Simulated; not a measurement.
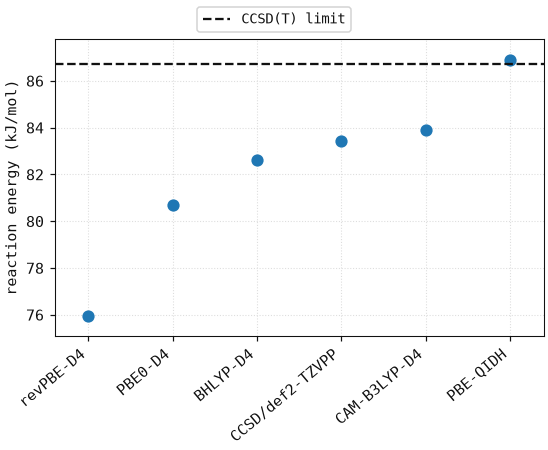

Electronic reaction energy of BSi₂NH₇F (B[SiH2]N[SiH2]F) + CH₆FPSi (C[SiH](F)P) → CH₈BFSi₂ (B[SiH2][SiH](C)F) + SiPNH₅F (F[SiH2]NP) (SMILES in brackets) at several levels (functionals in def2-TZVPP unless a basis is named), isolated molecules at PBE0-D4 triple-zeta geometries, minima by their frequencies, no zero-point or thermal terms. The line is frozen-core CCSD(T) at the basis limit (MP2 extrapolated from triple and quadruple zeta, plus CCSD(T) less MP2 in a smaller set). PBE-QIDH holds a correlation term that converges slowly with the basis, so part of the distance to the limit is basis error. No dispersion term is added to PBE-QIDH. The distance of CCSD/def2-TZVPP to the limit includes basis error.

> What range do the values span, the line included?

From 76.0 kJ/mol (revPBE-D4) to 86.9 kJ/mol (PBE-QIDH).

> Give the values.

```csv
level,kJ/mol,less CCSD(T) limit
revPBE-D4,76.0,−10.8
PBE0-D4,80.7,−6.0
BHLYP-D4,82.6,−4.1
CCSD/def2-TZVPP,83.4,−3.3
CAM-B3LYP-D4,83.9,−2.8
PBE-QIDH,86.9,0.2
CCSD(T) limit,86.7,0.0
```

Caveats: one conformer of each flexible molecule.
